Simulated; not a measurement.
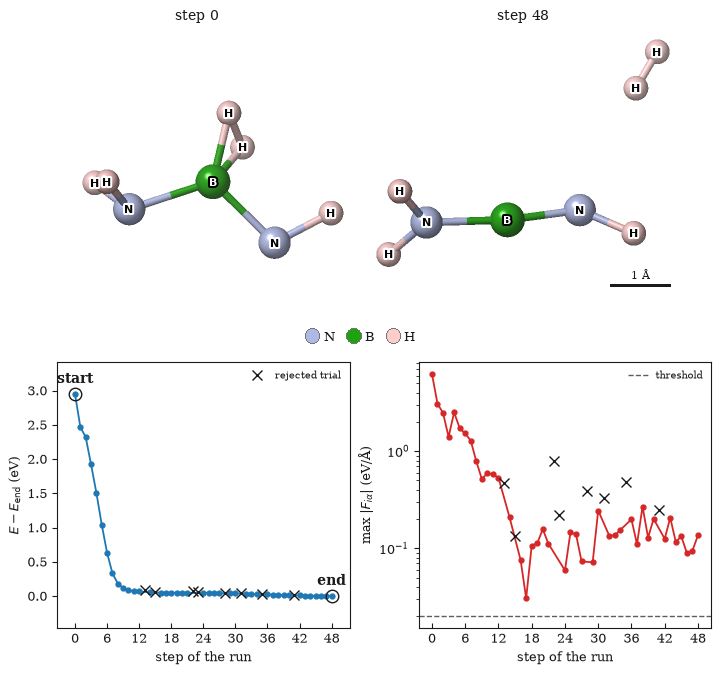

First and last geometry of a relaxation of BN₂H₅, with the history of the run. Style: ball-and-stick. Shown at a tilt.

The run was meant to prepare an end point of a later path (hydrogen shift) calculation, from a guessed geometry; whether the relaxed structure still is that end point isn't judged here.

These are results of UKS BLYP-D4/def2-SVP, not measurements. Settings: collinear spin; force threshold 0.02 eV/Å; at most 50 steps.

**What do the curves and the structures tell?**

The relaxation stopped without meeting its thresholds, so the last structure isn't shown to be converged. After 40 accepted moves (48 points after the start) the energy has fallen by 2.949 eV. Largest force component: 6.2 eV/Å at the start, 0.14 eV/Å at the end. The line search rejected the trial steps at points 13, 15, 22, 23, 28, 31, 35, 41 of the run, counted from 0. The largest move after the best rigid fit is that of an H atom, 2.45 Å. By element the largest moves are H 2.45 Å, B 0.88 Å, N 0.66 Å. Among the contacts that change: B–H 1.194 → 4.170 Å, B–H 1.170 → 3.414 Å, H–H 1.056 → 0.772 Å, B–N 1.471 → 1.281 Å. Bonds break, among them: B–H (1.17 → 3.41 Å), B–H (1.19 → 4.17 Å). Bond angles that change, for instance: N–B–N 117.4° → 172.3°, B–N–H 108.1° → 139.6°, B–N–H 106.7° → 122.2°. The run took 89 s on 2 threads of Arm Neoverse N1, on a shared host, peak memory 0.15 GiB.
